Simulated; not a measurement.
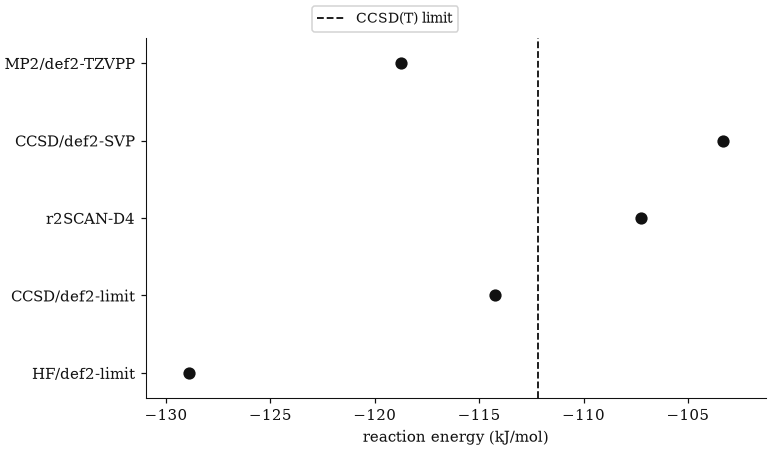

Electronic reaction energy of C₂H₁₀Si₂ (C[SiH](C)[SiH3]) + HBr (Br) → C₂H₇BrSi (C[SiH](C)Br) + SiH₄ ([SiH4]) (SMILES in brackets) at several levels (functionals in def2-TZVPP unless a basis is named), isolated molecules at PBE0-D4 triple-zeta geometries, minima by their frequencies, no zero-point or thermal terms. The line is frozen-core CCSD(T) at the basis limit (MP2 extrapolated from triple and quadruple zeta, plus CCSD(T) less MP2 in a smaller set). The distance of MP2/def2-TZVPP and CCSD/def2-SVP to the limit includes basis error. The limit lies 4.7 kJ/mol from CCSD(T)/def2-TZVPP, so the line itself is uncertain by a part of that.

**What range do the values span, the line included?**

From −128.9 kJ/mol (HF/def2-limit) to −103.3 kJ/mol (CCSD/def2-SVP).

**Give the values.**

```tsv
level	kJ/mol	less CCSD(T) limit
MP2/def2-TZVPP	−118.7	−6.6
CCSD/def2-SVP	−103.3	8.9
r2SCAN-D4	−107.3	4.9
CCSD/def2-limit	−114.2	−2.1
HF/def2-limit	−128.9	−16.8
CCSD(T) limit	−112.2	0.0
```

Known limits of this run: no scalar relativity up to krypton; outer-core shells are correlated without core-valence functions, which makes the correlated values less sure.
